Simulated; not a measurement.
# MoS2/WS2: band offsets and transmission through a thin layer, part 4 of 5

Is the second crystal in MoS2/WS2 a barrier for electrons, for holes, or both? The lead is MoS2 2H layers and the layer set into it WS2 2H layers, on a common net of side 3.17 Å (+0.0 % and +0.0 % against typed lattice constants near PBE's). Layer spacings come from each crystal relaxed along the normal on that net, and the joins take the mean spacing. The first steps treat the bulk crystals alone.

PBE+D3(BJ) DFT, plane waves, PAW files (the session's first sound run).

So far, slowest decay in the lead, at its filling level (Å⁻¹): step 6 (transmission through the layer, stack MoS2 24 / WS2 6 …) 0.196.

## 8. T(E) of the stack, stack MoS2 24 / WS2 18, barrier thickness 36.37 Å

Level of this step: PBE DFT, plane waves, PAW files; ballistic transmission by layer matching, the first crystal as both leads.

System of this step: MoS2 (24) / WS2 (18). The cell holds 42 atoms: 28 S, 8 Mo and 6 W. Cell: a = 3.170 Å, b = 3.170 Å, c = 84.634 Å, α = 90.0°, β = 90.0°, γ = 120.0°. Regions: 0: MoS2, 24 atoms (16 S and 8 Mo); 1: WS2, 18 atoms (12 S and 6 W). The structure's axis is c.

A thicker layer on the same net, with the same lead.

Input file input.yaml:

```yaml
crystal:
  lattice:
    - [3.17, 0.0, 0.0]
    - [-1.585, 2.74530053, 0.0]
    - [0.0, 0.0, 84.6340929222]
  atoms:
    - { symbol: S, position: [0.3333333333, 0.6666666667, 0.0] }
    - { symbol: Mo, position: [0.0, 0.0, 0.0184187551] }
    - { symbol: S, position: [0.3333333333, 0.6666666667, 0.0368375102] }
    - { symbol: S, position: [0.0, 0.0, 0.071278817] }
    - { symbol: Mo, position: [0.3333333333, 0.6666666667, 0.0896975721] }
    - { symbol: S, position: [0.0, 0.0, 0.1081163272] }
    - { symbol: S, position: [0.3333333333, 0.6666666667, 0.142557634] }
    - { symbol: Mo, position: [0.0, 0.0, 0.1609763891] }
    - { symbol: S, position: [0.3333333333, 0.6666666667, 0.1793951442] }
    - { symbol: S, position: [0.0, 0.0, 0.213836451] }
    - { symbol: Mo, position: [0.3333333333, 0.6666666667, 0.2322552061] }
    - { symbol: S, position: [0.0, 0.0, 0.2506739612] }
    - { symbol: S, position: [0.3333333333, 0.6666666667, 0.285115268] }
    - { symbol: Mo, position: [0.0, 0.0, 0.3035340231] }
    - { symbol: S, position: [0.3333333333, 0.6666666667, 0.3219527782] }
    - { symbol: S, position: [0.0, 0.0, 0.356394085] }
    - { symbol: Mo, position: [0.3333333333, 0.6666666667, 0.3748128401] }
    - { symbol: S, position: [0.0, 0.0, 0.3932315952] }
    - { symbol: S, position: [0.3333333333, 0.6666666667, 0.427672902] }
    - { symbol: Mo, position: [0.0, 0.0, 0.4460916571] }
    - { symbol: S, position: [0.3333333333, 0.6666666667, 0.4645104122] }
    - { symbol: S, position: [0.0, 0.0, 0.498951719] }
    - { symbol: Mo, position: [0.3333333333, 0.6666666667, 0.5173704741] }
    - { symbol: S, position: [0.0, 0.0, 0.5357892292] }
    - { symbol: S, position: [0.3333333333, 0.6666666667, 0.5702852578] }
    - { symbol: W, position: [0.0, 0.0, 0.5888240046] }
    - { symbol: S, position: [0.3333333333, 0.6666666667, 0.6073627514] }
    - { symbol: S, position: [0.0, 0.0, 0.6419135018] }
    - { symbol: W, position: [0.3333333333, 0.6666666667, 0.6604522486] }
    - { symbol: S, position: [0.0, 0.0, 0.6789909954] }
    - { symbol: S, position: [0.3333333333, 0.6666666667, 0.7135417458] }
    - { symbol: W, position: [0.0, 0.0, 0.7320804926] }
    - { symbol: S, position: [0.3333333333, 0.6666666667, 0.7506192394] }
    - { symbol: S, position: [0.0, 0.0, 0.7851699898] }
    - { symbol: W, position: [0.3333333333, 0.6666666667, 0.8037087366] }
    - { symbol: S, position: [0.0, 0.0, 0.8222474834] }
    - { symbol: S, position: [0.3333333333, 0.6666666667, 0.8567982338] }
    - { symbol: W, position: [0.0, 0.0, 0.8753369806] }
    - { symbol: S, position: [0.3333333333, 0.6666666667, 0.8938757274] }
    - { symbol: S, position: [0.0, 0.0, 0.9284264778] }
    - { symbol: W, position: [0.3333333333, 0.6666666667, 0.9469652246] }
    - { symbol: S, position: [0.0, 0.0, 0.9655039714] }
kpoints:
  mp_grid: { grid: [12, 12, 1] }
scf:
  occupations: { method: fermi_dirac, width: 0.02585 }
  max_iter: 120
hamiltonian:
  xc: pbe
output:
  eigenvalues: true
  transmission:
    leads: [[9, 15]]
    kpoints: [[0.0, 0.0], [0.1771, 0.1771]]
    e_range: [-1.88, 2.42]
    de: 0.05
  write_potential: true
  write_density: true
  volumetric_format: npy
```

The run is started by

```console
$ dft run input.yaml --threads 8 --pin off --max-ram 20480MiB --backend cpu --events-out ev --progress --plain --runs-dir out
```

Numbers of over 12 decimals in the logs are rounded to 6 here.

The program printed:

```text
[...]
Crystal: 42 atoms, lattice volume = 736.537 Å³
Basis set: ecut = 420 eV, 14359 PW (Γ)
Bands: 224, of which v1, the nominal top of the filled ones, is band 182 counted from 1 (181 counted from 0)
Symmetry: 12 space group operations
[...]
k-points: 19 of 144
[...]
k-point 18: bands = [... 178 lower, 10.9190, 10.9696, 11.0175, 11.0524, 12.4758, 12.4758, 12.4762, 12.4762, ... 38 higher]
--- Transmission ---
  basis      : 85 plane waves across, 119 finite elements along
  points     : 2, as listed
[...]
channels       : 0.000000e0 a spin
[...]
slowest decay  : 0.1900 /Å at (0.1771, 0.1771)
  junction   : crystal 0 to crystal 0, 28.71 to 101.27 Å
    transmission   : 0.000000e0 a spin
[...]
[key lines of the parts left out:]
SCF converged after 10 iterations
Free energy (F): -127250.158733 eV
Fermi energy:    11.980829 eV
```

Elapsed: 48 s, on 8 threads of Intel Xeon at 2.70GHz, shared host; peak memory 6.9 GiB.

At the listed wavevectors the lead's channels close after -0.43 eV and open again at +0.37 eV (grid energies). At +0.57 eV, 0.2 eV over the upper of these grid energies, the mean transmission is 0.022, and at -0.63 eV it is 0.48. In the worse lead the potential repeats within 0.1 meV, which the program lets pass.

## 9. Transmission through the layer, stack MoS2 24 / WS2 24, barrier thickness 48.49 Å

System of this step: MoS2 (24) / WS2 (24). The cell holds 48 atoms: 32 S, 8 Mo and 8 W. Cell: a = 3.170 Å, b = 3.170 Å, c = 96.758 Å, α = 90.0°, β = 90.0°, γ = 120.0°. Regions: 0: MoS2, 24 atoms (16 S and 8 Mo); 1: WS2, 24 atoms (16 S and 8 W). The structure's axis is c.

A thicker layer on the same net, with the same lead.

Input file input.yaml:

```yaml
crystal:
  lattice:
    - [3.17, 0.0, 0.0]
    - [-1.585, 2.74530053, 0.0]
    - [0.0, 0.0, 96.7584758392]
  atoms:
    - { symbol: S, position: [0.3333333333, 0.6666666667, 0.0] }
    - { symbol: Mo, position: [0.0, 0.0, 0.0161107812] }
    - { symbol: S, position: [0.3333333333, 0.6666666667, 0.0322215623] }
    - { symbol: S, position: [0.0, 0.0, 0.0623471791] }
    - { symbol: Mo, position: [0.3333333333, 0.6666666667, 0.0784579602] }
    - { symbol: S, position: [0.0, 0.0, 0.0945687414] }
    - { symbol: S, position: [0.3333333333, 0.6666666667, 0.1246943582] }
    - { symbol: Mo, position: [0.0, 0.0, 0.1408051393] }
    - { symbol: S, position: [0.3333333333, 0.6666666667, 0.1569159205] }
    - { symbol: S, position: [0.0, 0.0, 0.1870415373] }
    - { symbol: Mo, position: [0.3333333333, 0.6666666667, 0.2031523184] }
    - { symbol: S, position: [0.0, 0.0, 0.2192630996] }
    - { symbol: S, position: [0.3333333333, 0.6666666667, 0.2493887164] }
    - { symbol: Mo, position: [0.0, 0.0, 0.2654994975] }
    - { symbol: S, position: [0.3333333333, 0.6666666667, 0.2816102787] }
    - { symbol: S, position: [0.0, 0.0, 0.3117358954] }
    - { symbol: Mo, position: [0.3333333333, 0.6666666667, 0.3278466766] }
    - { symbol: S, position: [0.0, 0.0, 0.3439574577] }
    - { symbol: S, position: [0.3333333333, 0.6666666667, 0.3740830745] }
    - { symbol: Mo, position: [0.0, 0.0, 0.3901938557] }
    - { symbol: S, position: [0.3333333333, 0.6666666667, 0.4063046368] }
    - { symbol: S, position: [0.0, 0.0, 0.4364302536] }
    - { symbol: Mo, position: [0.3333333333, 0.6666666667, 0.4525410348] }
    - { symbol: S, position: [0.0, 0.0, 0.4686518159] }
    - { symbol: S, position: [0.3333333333, 0.6666666667, 0.4988252975] }
    - { symbol: W, position: [0.0, 0.0, 0.5150410348] }
    - { symbol: S, position: [0.3333333333, 0.6666666667, 0.531256772] }
    - { symbol: S, position: [0.0, 0.0, 0.5614781184] }
    - { symbol: W, position: [0.3333333333, 0.6666666667, 0.5776938557] }
    - { symbol: S, position: [0.0, 0.0, 0.5939095929] }
    - { symbol: S, position: [0.3333333333, 0.6666666667, 0.6241309393] }
    - { symbol: W, position: [0.0, 0.0, 0.6403466766] }
    - { symbol: S, position: [0.3333333333, 0.6666666667, 0.6565624138] }
    - { symbol: S, position: [0.0, 0.0, 0.6867837602] }
    - { symbol: W, position: [0.3333333333, 0.6666666667, 0.7029994975] }
    - { symbol: S, position: [0.0, 0.0, 0.7192152348] }
    - { symbol: S, position: [0.3333333333, 0.6666666667, 0.7494365812] }
    - { symbol: W, position: [0.0, 0.0, 0.7656523184] }
    - { symbol: S, position: [0.3333333333, 0.6666666667, 0.7818680557] }
    - { symbol: S, position: [0.0, 0.0, 0.8120894021] }
    - { symbol: W, position: [0.3333333333, 0.6666666667, 0.8283051393] }
    - { symbol: S, position: [0.0, 0.0, 0.8445208766] }
    - { symbol: S, position: [0.3333333333, 0.6666666667, 0.874742223] }
    - { symbol: W, position: [0.0, 0.0, 0.8909579602] }
    - { symbol: S, position: [0.3333333333, 0.6666666667, 0.9071736975] }
    - { symbol: S, position: [0.0, 0.0, 0.9373950439] }
    - { symbol: W, position: [0.3333333333, 0.6666666667, 0.9536107812] }
    - { symbol: S, position: [0.0, 0.0, 0.9698265184] }
kpoints:
  mp_grid: { grid: [12, 12, 1] }
scf:
  occupations: { method: fermi_dirac, width: 0.02585 }
  max_iter: 120
hamiltonian:
  xc: pbe
output:
  eigenvalues: true
  transmission:
    leads: [[9, 15]]
    kpoints: [[0.0, 0.0], [0.1771, 0.1771]]
    e_range: [-1.88, 2.42]
    de: 0.05
  write_potential: true
  write_density: true
  volumetric_format: npy
```

The program printed:

```text
[...]
Crystal: 48 atoms, lattice volume = 842.051 Å³
Basis set: ecut = 420 eV, 16403 PW (Γ)
Bands: 256, of which v1, the nominal top of the filled ones, is band 208 counted from 1 (207 counted from 0)
Symmetry: 12 space group operations
[...]
k-points: 19 of 144
[...]
k-point 18: bands = [... 204 lower, 10.9970, 11.0361, 11.0696, 11.0924, 12.5111, 12.5111, 12.5115, 12.5115, ... 44 higher]
--- Transmission ---
  basis      : 85 plane waves across, 138 finite elements along
  points     : 2, as listed
[...]
channels       : 0.000000e0 a spin
[...]
slowest decay  : 0.1888 /Å at (0.1771, 0.1771)
  junction   : crystal 0 to crystal 0, 28.71 to 113.40 Å
    transmission   : 0.000000e0 a spin
[...]
[key lines of the parts left out:]
SCF converged after 10 iterations
Free energy (F): -151632.886038 eV
Fermi energy:    12.020875 eV
```

Elapsed: 56 s, on 8 threads; peak memory 8.9 GiB.

One spin. The transmission, mean over the listed wavevectors by energy, zero at the Fermi level:

```
energy (eV)  transmission, mean over the listed wavevectors
     -1.780                                           0.250
     -1.580                                               0
     -1.380                                           0.363
     -1.280                                           0.496
     -1.180                                           0.424
     -1.030                                           0.498
     -0.980                                           0.489
     -0.780                                           0.500
     -0.580                                           0.482
     -0.380                                               0
     -0.180                                               0
      0.020                                               0
      0.220                                               0
      0.420                                          4.7e-6
      0.620                                           0.374
      0.820                                           0.493
      0.970                                           0.494
      1.020                                           0.451
      1.220                                          0.0240
      1.420                                               0
      1.620                                               0
      1.820                                          0.0970
      2.020                                               0
      2.220                                               0
      2.420                                               0
```

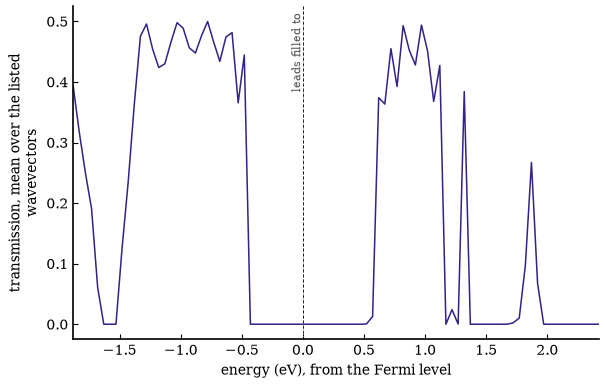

Transmission, mean over the listed wavevectors against energy.

At the listed wavevectors the lead's channels close after -0.48 eV and open again at +0.37 eV (grid energies). At +0.57 eV, 0.2 eV over the upper of these grid energies, the mean transmission is 0.013, and at -0.68 eV it is 0.43. In the worse lead the potential repeats within 0.1 meV, which the program lets pass.

## 10. Transmission through the layer, stack MoS2 24 / WS2 30, barrier thickness 60.62 Å

System of this step: MoS2 (24) / WS2 (30). The cell holds 54 atoms: 36 S, 8 Mo and 10 W. Cell: a = 3.170 Å, b = 3.170 Å, c = 108.883 Å, α = 90.0°, β = 90.0°, γ = 120.0°. Regions: 0: MoS2, 24 atoms (16 S and 8 Mo); 1: WS2, 30 atoms (20 S and 10 W). The structure's axis is c.

A thicker layer on the same net, with the same lead.

Input file input.yaml:

```yaml
crystal:
  lattice:
    - [3.17, 0.0, 0.0]
    - [-1.585, 2.74530053, 0.0]
    - [0.0, 0.0, 108.8828587562]
  atoms:
    - { symbol: S, position: [0.3333333333, 0.6666666667, 0.0] }
    - { symbol: Mo, position: [0.0, 0.0, 0.0143168047] }
    - { symbol: S, position: [0.3333333333, 0.6666666667, 0.0286336095] }
    - { symbol: S, position: [0.0, 0.0, 0.0554046623] }
    - { symbol: Mo, position: [0.3333333333, 0.6666666667, 0.0697214671] }
    - { symbol: S, position: [0.0, 0.0, 0.0840382718] }
    - { symbol: S, position: [0.3333333333, 0.6666666667, 0.1108093246] }
    - { symbol: Mo, position: [0.0, 0.0, 0.1251261294] }
    - { symbol: S, position: [0.3333333333, 0.6666666667, 0.1394429341] }
    - { symbol: S, position: [0.0, 0.0, 0.1662139869] }
    - { symbol: Mo, position: [0.3333333333, 0.6666666667, 0.1805307917] }
    - { symbol: S, position: [0.0, 0.0, 0.1948475964] }
    - { symbol: S, position: [0.3333333333, 0.6666666667, 0.2216186493] }
    - { symbol: Mo, position: [0.0, 0.0, 0.235935454] }
    - { symbol: S, position: [0.3333333333, 0.6666666667, 0.2502522588] }
    - { symbol: S, position: [0.0, 0.0, 0.2770233116] }
    - { symbol: Mo, position: [0.3333333333, 0.6666666667, 0.2913401163] }
    - { symbol: S, position: [0.0, 0.0, 0.3056569211] }
    - { symbol: S, position: [0.3333333333, 0.6666666667, 0.3324279739] }
    - { symbol: Mo, position: [0.0, 0.0, 0.3467447786] }
    - { symbol: S, position: [0.3333333333, 0.6666666667, 0.3610615834] }
    - { symbol: S, position: [0.0, 0.0, 0.3878326362] }
    - { symbol: Mo, position: [0.3333333333, 0.6666666667, 0.402149441] }
    - { symbol: S, position: [0.0, 0.0, 0.4164662457] }
    - { symbol: S, position: [0.3333333333, 0.6666666667, 0.4432798335] }
    - { symbol: W, position: [0.0, 0.0, 0.4576899072] }
    - { symbol: S, position: [0.3333333333, 0.6666666667, 0.4720999809] }
    - { symbol: S, position: [0.0, 0.0, 0.4989561036] }
    - { symbol: W, position: [0.3333333333, 0.6666666667, 0.5133661773] }
    - { symbol: S, position: [0.0, 0.0, 0.5277762511] }
    - { symbol: S, position: [0.3333333333, 0.6666666667, 0.5546323738] }
    - { symbol: W, position: [0.0, 0.0, 0.5690424475] }
    - { symbol: S, position: [0.3333333333, 0.6666666667, 0.5834525212] }
    - { symbol: S, position: [0.0, 0.0, 0.6103086439] }
    - { symbol: W, position: [0.3333333333, 0.6666666667, 0.6247187176] }
    - { symbol: S, position: [0.0, 0.0, 0.6391287913] }
    - { symbol: S, position: [0.3333333333, 0.6666666667, 0.6659849141] }
    - { symbol: W, position: [0.0, 0.0, 0.6803949878] }
    - { symbol: S, position: [0.3333333333, 0.6666666667, 0.6948050615] }
    - { symbol: S, position: [0.0, 0.0, 0.7216611842] }
    - { symbol: W, position: [0.3333333333, 0.6666666667, 0.7360712579] }
    - { symbol: S, position: [0.0, 0.0, 0.7504813316] }
    - { symbol: S, position: [0.3333333333, 0.6666666667, 0.7773374544] }
    - { symbol: W, position: [0.0, 0.0, 0.7917475281] }
    - { symbol: S, position: [0.3333333333, 0.6666666667, 0.8061576018] }
    - { symbol: S, position: [0.0, 0.0, 0.8330137245] }
    - { symbol: W, position: [0.3333333333, 0.6666666667, 0.8474237982] }
    - { symbol: S, position: [0.0, 0.0, 0.8618338719] }
    - { symbol: S, position: [0.3333333333, 0.6666666667, 0.8886899946] }
    - { symbol: W, position: [0.0, 0.0, 0.9031000684] }
    - { symbol: S, position: [0.3333333333, 0.6666666667, 0.9175101421] }
    - { symbol: S, position: [0.0, 0.0, 0.9443662648] }
    - { symbol: W, position: [0.3333333333, 0.6666666667, 0.9587763385] }
    - { symbol: S, position: [0.0, 0.0, 0.9731864122] }
kpoints:
  mp_grid: { grid: [12, 12, 1] }
scf:
  occupations: { method: fermi_dirac, width: 0.02585 }
  max_iter: 120
hamiltonian:
  xc: pbe
output:
  eigenvalues: true
  dos: { projected: true, e_range: [-5, 7], de: 0.05 }
  transmission:
    leads: [[9, 15]]
    kpoints: [[0.0, 0.0], [0.1771, 0.1771]]
    e_range: [-1.88, 2.42]
    de: 0.05
  write_potential: true
  write_density: true
  volumetric_format: npy
checkpoint:
  write: b30.run
  compress: false
  write_wavefunctions: false
```

The program printed:

```text
[...]
Crystal: 54 atoms, lattice volume = 947.564 Å³
Basis set: ecut = 420 eV, 18459 PW (Γ)
Bands: 288, of which v1, the nominal top of the filled ones, is band 234 counted from 1 (233 counted from 0)
Symmetry: 12 space group operations
[...]
k-points: 19 of 144
[...]
k-point 18: bands = [... 230 lower, 11.0520, 11.0820, 11.1064, 11.1224, 12.5386, 12.5386, 12.5389, 12.5389, ... 50 higher]
--- Transmission ---
  basis      : 85 plane waves across, 157 finite elements along
  points     : 2, as listed
[...]
channels       : 0.000000e0 a spin
[...]
slowest decay  : 0.1880 /Å at (0.1771, 0.1771)
  junction   : crystal 0 to crystal 0, 28.71 to 125.52 Å
    transmission   : 0.000000e0 a spin
[...]
[key lines of the parts left out:]
SCF converged after 10 iterations
Free energy (F): -176015.613361 eV
Fermi energy:    12.051779 eV
```

It took 81 s on 8 threads; peak memory 11 GiB; 10 min of CPU time.

At the listed wavevectors the lead's channels close after -0.48 eV and open again at +0.37 eV (grid energies). At +0.57 eV, 0.2 eV over the upper of these grid energies, the mean transmission is 0.0097, and at -0.68 eV it is 0.44. In the worse lead the potential repeats within 0.1 meV, which the program lets pass.

## 11. Side by side

Times are for 8 threads of Intel Xeon at 2.70GHz, shared host. Results by setting:

```
no.  barrier thickness (Å)  potential step in the lower lead (meV)  time  memory (GiB)
  1                  12.12                                       0  20 s           3.9
  2                  24.24                                       0  29 s           5.3
  3                  36.37                                     0.1  48 s           6.9
  4                  48.49                                     0.1  56 s           8.9
  5                  60.62                                     0.1  81 s            11
```

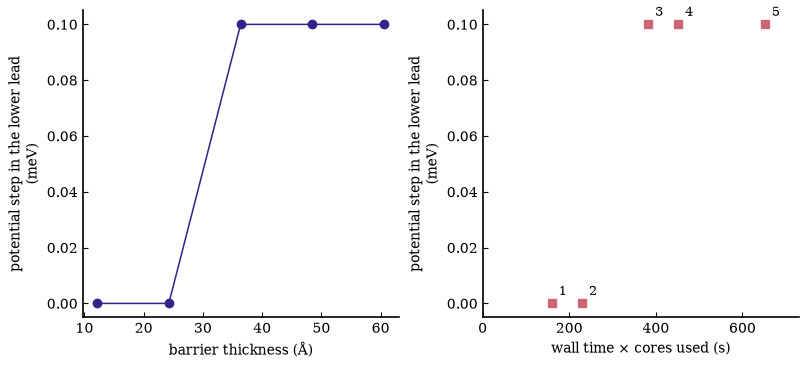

The series as plots; the last panel sets the first result against cost, with the runs numbered as in the table.

The runs together. Transmission, mean over the listed wavevectors against energy, zero at the Fermi level:

```
energy (eV)   12.12   24.24    36.37   48.49   60.62
     -1.480   0.282   0.205    0.149   0.126   0.125
     -1.180   0.430   0.434    0.499   0.424   0.457
     -0.980   0.441   0.499    0.447   0.489   0.460
     -0.780   0.466   0.445    0.472   0.500   0.477
     -0.580   0.500   0.499    0.494   0.482   0.463
     -0.480   0.451   0.323    0.308   0.444   0.443
      0.020       0       0        0       0       0
      0.520   0.131  0.0180  0.00268  4.3e-4  7.6e-5
      1.020   0.499   0.490    0.473   0.451   0.428
      1.320  0.0254   0.500   0.0985   0.384   0.118
      1.520       0       0        0       0       0
      1.820   0.306  0.0197    0.184  0.0970  0.0946
      1.920    1.01  0.0802   0.0274  0.0677  0.0882
      2.020       0       0        0       0       0
```

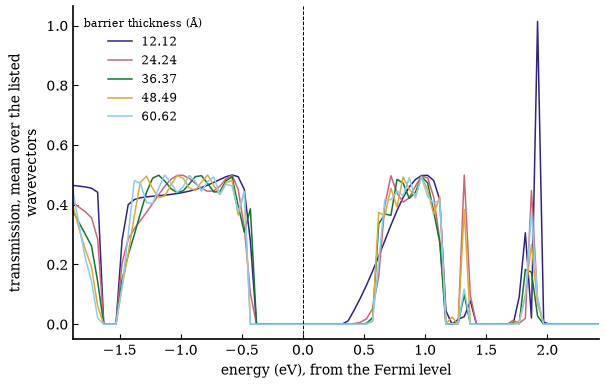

Transmission, mean over the listed wavevectors against energy.

## 12. Band offsets

This step: Band offsets by the line-up of averaged potentials, PBE DFT, plane waves, PAW files.

The middles of both crystals in the thickest stack are taken as bulk-like. The averaged potential there ties each bulk run's band edges to one scale.

Input file align.yaml:

```yaml
offset:
  left:
    bulk: { run: MoS2.run }
    window: [13.072, 29.161]
    period: 12.0652
  right: { bulk: { run: WS2.run }, window: [65.44, 85.646], period: 12.1244 }
  interface: { run: b30.run, axis: 3 }
```

The run is started by

```console
$ dft align-bands align.yaml -- --threads 8 --pin off
```

The program printed:

```text
valence offset +0.130 eV, conduction offset +0.251 eV (right less left)
  left: levels by pbe on the potential of pbe; from 13.07 to 29.16 Å its average varies by 0.0001 eV and climbs by -0.0001; the bulk's density to 0.00 %
  right: levels by pbe on the potential of pbe; from 65.44 to 85.65 Å its average varies by 0.0001 eV and climbs by -0.0000; the bulk's density to 0.00 %
  line-up +0.0292 eV
```

Wall time 12 s (8 threads).

This step gave:

| Property | Result |
| --- | --- |
| valence-band offset | 0.1301 eV |
| conduction-band offset | 0.2514 eV |
| line-up of the mean potentials | 0.02916 eV |
| climb of the potential across the left window | -5.83e-5 eV |
| climb of the potential across the right window | -6.95e-6 eV |

The valence offset is +0.13 eV. Inside the windows the averaged potential varies by 1.0e-4 eV at most, within the program's limit of 0.03 eV. By hand: the valence edge lies +6.387 eV from the mean potential in the first crystal and +6.488 eV in the second, and the means differ by +0.029 eV across the join, so the offset is (+6.488) − (+6.387) + (+0.029) = +0.130 eV.

[end of part 4 of 5]

[Logs are printed without paths, hosts, clocks, repeated set-up lines and the standing remarks that a program may print on its own settings, such as how far it seeks lower states.]

[Hosts, paths, dates, database ids (printed as entryN), source tags and the programs' standing remarks are cut or masked in the printed files.]
